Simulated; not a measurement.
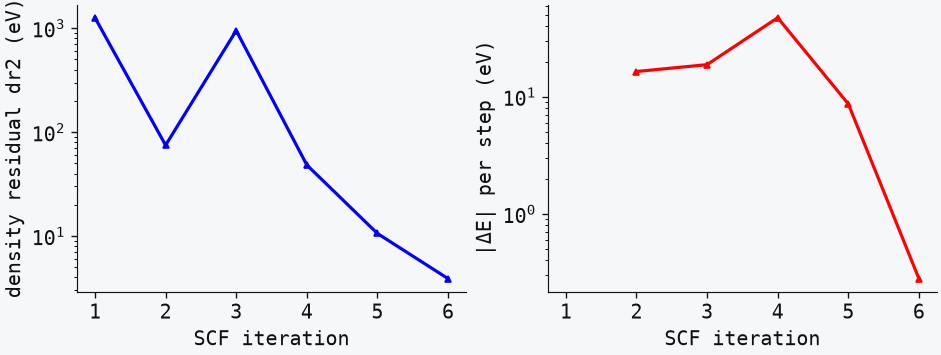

The plot shows the SCF iterations of a calculation: density residual dr2, step-to-step change of the Harris–Foulkes energy.

Al$_{5}$Cu (6 atoms in the cell), run with an electronic-structure code.

```
crystal:
  lattice:
    - [2.8445970699, -2.89e-08, 0.0]
    - [-1.42229851, 2.4634933405, 0.0]
    - [0.0, 0.0, 13.3656923]
  atoms:
    - { symbol: Al, position: [0.0, 0.0, 0.0] }
    - { symbol: Al, position: [0.3333333333, 0.6666666667, 0.825147] }
    - { symbol: Al, position: [0.6666666667, 0.3333333333, 0.650792] }
    - { symbol: Al, position: [0.3333333333, 0.6666666667, 0.349208] }
    - { symbol: Al, position: [0.6666666667, 0.3333333333, 0.174853] }
    - { symbol: Cu, position: [0.0, 0.0, 0.5] }
basis:
  ecutwfc: 420
kpoints:
  mp_grid: { grid: [18, 18, 4] }
hamiltonian:
  xc: pbe
  hubbard: { sites: [{ species: Cu, l: d, u_eff: 1.0 }], double_counting: amf }
  pseudopotentials: { kind: paw_fr }
scf:
  occupations: { method: gaussian, width: 0.1 }
  convergence: { dr2_threshold: 1.0e-09 }
output:
  forces: true
  eigenvalues: true
  stress: true
magnetization:
  noncollinear: true
  spin_orbit: true
```

Launched with:
```bash
dft run input.yaml --threads 4 --pin off --max-ram 8192MiB --backend cpu --events-out ev --progress --plain --runs-dir out
```

Q: How did this run end?

A: It was still iterating, at step 6, when the time limit ended it. The residual is still falling at the last step (down to 4).

Q: Read the residual at the first and at the last step drawn.

A: It starts near 1.3 × 10³ and ends near 4 eV.

Timing: the run behind this (6 atoms in its input) was stopped at its time limit after 46 s of wall time on 4 threads of Arm Neoverse V2, with a peak memory of 1.9 GiB. The host was shared, so the time is rough. The program was a development build.
